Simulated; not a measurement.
**CsBr: single-point calculation**

CsBr (Fm-3m, 2 atoms in the cell), computed with DFT, PBEsol, plane waves, PAW, no spin polarisation.

The structure was built on a prototype by a generator. The geometry comes from this level: r2SCAN. It belongs to a series of runs on one base structure; here: kpoints.mp_grid.grid = [4, 4, 4]. Figures and captions count atoms from 1; the log counts them from 0 in places.

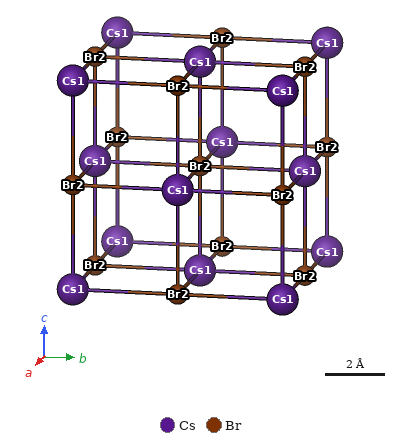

**Figure 1.** The structure (ball-and-stick view of the cell 4 times as large as that of the calculation, set on its symmetry axes, seen slightly off an axis; atoms are numbered from 1 in the order of the input). An atom can appear more than once, as a periodic image. Near neighbours in the periodic cell (some may lie outside the picture): Cs has 6 Br at 3.66 Å; Br has 6 Cs at 3.66 Å.

## Input
```yaml
crystal:
  lattice:
    - [0.0, 3.6569616476, 3.6569616476]
    - [3.6569616476, 0.0, 3.6569616476]
    - [3.6569616476, 3.6569616476, 0.0]
  atoms:
    - { symbol: Cs, position: [0.0, 0.0, 0.0] }
    - { symbol: Br, position: [0.5, 0.5, 0.5] }
kpoints:
  mp_grid: { grid: [4, 4, 4] }
hamiltonian:
  xc: pbesol
scf:
  occupations: { method: fixed }
  n_extra_bands: 4
output:
  forces: true
  stress: true
  eigenvalues: true
```

Run on 4 threads of Arm Neoverse N1, 112 GiB of memory available, shared host.

Launched with:
```bash
dft run input.yaml --threads 4 --pin off --max-ram 3686MiB --backend cpu --events-out ev --progress --plain --runs-dir out
```

## What the program printed
```
scf.n_extra_bands = 4 over 8 filled bands (N_el = 16.0): the run solves 12 bands
Engine: dft, aarch64-unknown-linux-gnu
Pseudopotentials: kind: paw
Pseudopotential: Cs, paw, valence charge 9, recommended cutoff 420 eV (normal), Cs.paw
Pseudopotential: Br, paw, valence charge 7, recommended cutoff 420 eV (normal), Br.paw
Functional definition: PBEsol
  exchange = pbesol_x
  correlation = pbesol_c
Crystal: 2 atoms, lattice volume = 97.812 Å³
Basis set: ecut = 420 eV, 1917 PW (Γ), exchange–correlation on 72×72×72 points (8 copies of the dense FFT grid, shifted against one another)
Bands: 12, of which v1, the nominal top of the filled ones, is band 8 counted from 1 (7 counted from 0)
Symmetry: 48 space group operations
Space group: Fm-3m (ITA 225), of the structure as read, at distance tolerance 4.6e-5 Å
k-points: 8 of 64
Non-local potential: Cs, projectors of the file, l = 0: 3, l = 1: 2, l = 2: 2, l = 3: 2
Non-local potential: Br, projectors of the file, l = 0: 2, l = 1: 2, l = 2: 2
PAW form: soft (Blöchl's): semilocal exchange-correlation on the pseudo side does not see the compensation charge
PAW frozen core: Cs, regenerated for the run's functional, and the local potential with it (the file was generated under x = pbe(κ = 0.804, μ = 0.2195149727645171), c = pbe(β = 0.06672455060314922))
PAW frozen core: Br, regenerated for the run's functional, and the local potential with it (the file was generated under x = pbe(κ = 0.804, μ = 0.2195149727645171), c = pbe(β = 0.06672455060314922))
PAW one-centre angular grid: Cs, 194 points (default); XC on 64 Gauss nodes
PAW one-centre angular grid: Br, 110 points (default); XC on 64 Gauss nodes
Initial density: superposition of atomic densities (neutral atoms: chi_scale 0, normalization atom), corrected by the library's trained network
Initial wavefunctions: pseudopotential atomic-orbital guess
Functional: x = pbesol(κ = 0.804, μ = 0.12345679012345678), c = pbesol(β = 0.046)
SCF iter   1: F=—  HF=-8325.832201 eV  |F-HF|=—  |Δ(HF+E_count)|=         —  Δρ=1.23e-3  dr2=2.63e-3  ethr=1.77e-3  ⟨swp⟩=5.6  Hψ=547  notcnv=0  defer=14
preconditioner: auto → none  [insulator: Δε(μ)=4.200 eV  Ē_g=11.458 eV  n_scr=14 (ndim 8)  ℏωp=14.0 eV  f_vac=0.102  ε∞_Penn≈2.5]
SCF iter   2: F=—  HF=-8325.831806 eV  |F-HF|=—  |Δ(HF+E_count)|=   3.95e-4  Δρ=5.77e-4  dr2=1.85e-4  ethr=1.64e-5  ⟨swp⟩=2.9  Hψ=244  notcnv=0  defer=14
SCF iter   3: F=—  HF=-8325.831910 eV  |F-HF|=—  |Δ(HF+E_count)|=   1.05e-4  Δρ=2.36e-4  dr2=4.04e-5  ethr=1.16e-6  ⟨swp⟩=2.5  Hψ=158  notcnv=0  defer=14
SCF iter   4: F=—  HF=-8325.831945 eV  |F-HF|=—  |Δ(HF+E_count)|=   3.50e-5  Δρ=1.45e-5  dr2=1.83e-7  ethr=2.52e-7  ⟨swp⟩=2.5  Hψ=164  notcnv=0  defer=13
iter 5 did not close the SCF: its close was put off for the readings that it lacked (scf_convergence_deferred on its scf_iter line)
SCF iter   5: F=-8325.831946 eV  HF=-8325.831946 eV  |F-HF|=6.24e-8  |Δ(HF+E_count)|=   2.55e-7  Δρ=3.84e-6  dr2=8.18e-9  ethr=1.14e-9  ⟨swp⟩=2.1  Hψ=158  notcnv=0  defer=13
SCF iter   6: F=-8325.831946 eV  HF=-8325.831946 eV  |F-HF|=9.46e-11  |Δ(HF+E_count)|=   7.46e-8  Δρ=5.09e-7  dr2=4.37e-10  ethr=5.12e-11  ⟨swp⟩=6.4  Hψ=588  notcnv=0
SCF 1 converged in 6 iterations: F = -8325.831946 eV  dr2 = 4.37e-10
  greatest PAW one-centre occupation: 0.926 electrons in one spin orbital (limit 2), on the Cs atom at site 0 (counted from 0), in its partial waves of l = 0
```

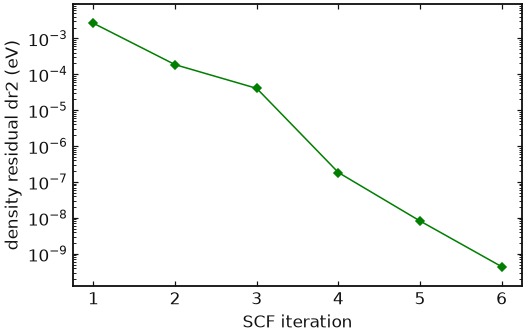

**Figure 2.** Convergence of the self-consistent field: density residual dr2 against the SCF iteration. The residual falls at every step.

```
SCF converged after 6 iterations
Free energy (F): -8325.831946 eV
Harris-Foulkes:  -8325.831946 eV  (|F-HF|=9.46e-11)
Internal energy: -8325.831946 eV  (E = F + TS)
E sigma→0 (E₀):  -8325.831946 eV
Fermi energy:    1.042483 eV
--- Per-component energies (eV) ---
  E_band       = -84.727277
  E_kinetic    = 276.355383
  E_local      = -523.241898  (includes V_loc(G=0)·N_el)
  E_nonlocal   = 101.601942
  E_hartree    = 162.434041
  E_xc         = -435.032767
  E_vxc        = -230.980801  (∫ρ·V_xc dr)
  E_paw        = -7186.287077  (= ΣΔE_a)
  E_vpaw       = -33.330271  (= ΣTr[D̂ρ^β])
  E_aug_tail   = -0.000001  (compensation charges beyond the density's cutoff)
  E_ewald      = -721.897998
  E_core_change = 0.236430  (= ΣΔE_core)
  E_smearing   = -0.000000  (= −TS)
  E_closure    = -0.000000  (closes the sum)
  Σ components = -8325.831946   (vs F -8325.831946, Δ=0.00e0)
--- Forces (eV/Å), atoms counted from 1 ---
  atom   1  Cs    -0.00000000    -0.00000000     0.00000000
  atom   2  Br     0.00000000    -0.00000000     0.00000000
  max |Σ_I F_I| component: 4.01e-30 eV/Å
--- Stress (GPa, compression-positive) ---
       -0.540493      -0.000000       0.000000
        0.000000      -0.540493      -0.000000
        0.000000       0.000000      -0.540493
  P = ⅓ Tr σ = -0.5405 GPa (-5.405 kbar)
--- Band table (eV; the first three rows and the last of 8) ---
  k-point 0: bands = ["-18.3126", "-10.9953", "-5.0546", "-5.0546", "-5.0546", "1.0425", "1.0425", "1.0425", "5.2656", "7.4596", "7.4596", "7.4596"]
  k-point 1: bands = ["-18.3027", "-11.0137", "-5.0856", "-5.0584", "-5.0584", "0.6428", "0.8613", "0.8613", "6.4380", "7.3782", "8.0792", "8.0792"]
  k-point 2: bands = ["-18.2927", "-11.0322", "-5.1168", "-5.0620", "-5.0620", "0.3314", "0.6957", "0.6957", "7.6985", "7.8356", "9.1802", "9.1802"]
  k-point 7: bands = ["-18.2875", "-11.0026", "-5.2624", "-5.2624", "-5.0676", "0.6346", "0.9454", "0.9454", "7.3630", "7.3630", "8.3769", "9.1231"]
```

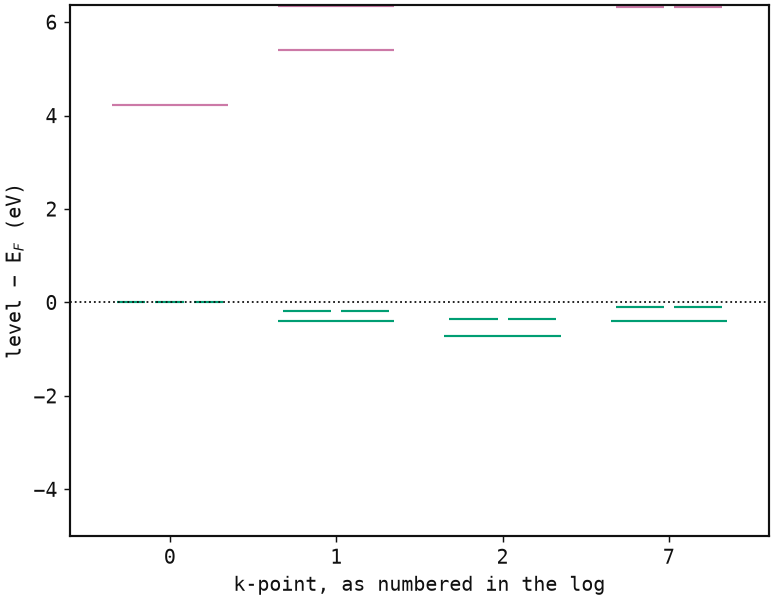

**Figure 3.** Kohn–Sham levels near the Fermi level (dotted) at the few k-points that the log prints; levels within 0.02 eV of each other stand side by side. Among these points the highest filled and lowest empty levels are 4.22 eV apart, which is the gap on the mesh.

## Results in brief

```csv
quantity,value
outcome,converged
space group (tolerance 0.01 Å),Fm-3m (225)
electrons treated,16
free energy,−8325.8319 eV
Fermi energy,1.042 eV
gap on the k-point mesh,4.22 eV
pressure,−0.54 GPa
largest force (length of the vector),under 0.001 eV/Å
wall time,0.73 s (CPU time 1.9 s)
peak memory,0.33 GiB
```

## Remarks

Settings chosen away from the usual ones: kpoints.mp_grid.grid = [4, 4, 4].
